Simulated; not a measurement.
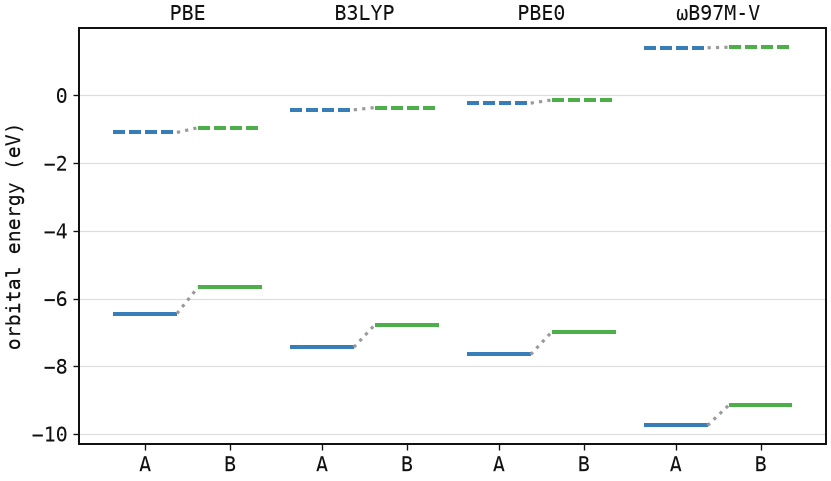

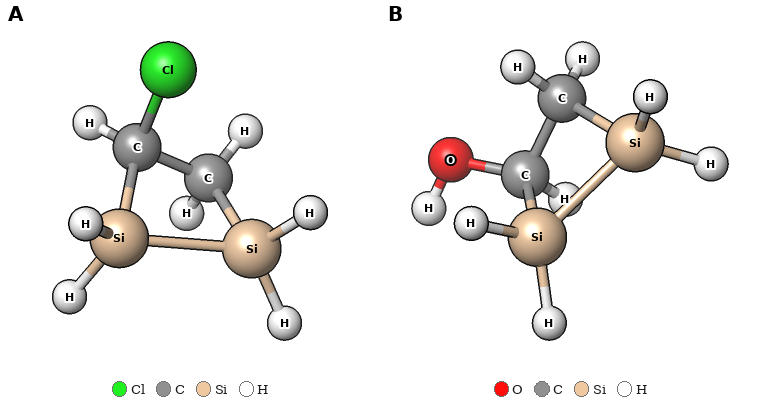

One change: A, C₂H₇ClSi₂ (SMILES Cl[C@H]1C[SiH2][SiH2]1), becomes B, C₂H₈OSi₂ (SMILES O[C@H]1C[SiH2][SiH2]1). Cl on C is replaced by OH. HOMO (solid) and LUMO (dashed) computed in def2-TZVPP at PBE0-D4/def2-TZVP geometries, both minima by their frequencies, gas phase. Empty levels above zero depend strongly on the basis.

**What does the change do to HOMO and LUMO?**

PBE: the HOMO rises by 0.78 eV, the LUMO rises by 0.14 eV, and the separation goes from 5.35 to 4.71 eV. B3LYP: the HOMO rises by 0.67 eV, the LUMO rises by 0.07 eV, and the separation goes from 7.01 to 6.41 eV. PBE0: the HOMO rises by 0.67 eV, the LUMO rises by 0.09 eV, and the separation goes from 7.43 to 6.84 eV. ωB97M-V: the HOMO rises by 0.60 eV, the LUMO rises by 0.02 eV, and the separation goes from 11.16 to 10.57 eV.

**Do the functionals agree on the effect?**

They agree on the direction for both levels; the HOMO shift lies between 0.60 and 0.78 eV and the LUMO shift between 0.02 and 0.14 eV, while the separations themselves differ by up to 5.9 eV between functionals.

Known limits of this run: one conformer of each flexible molecule.
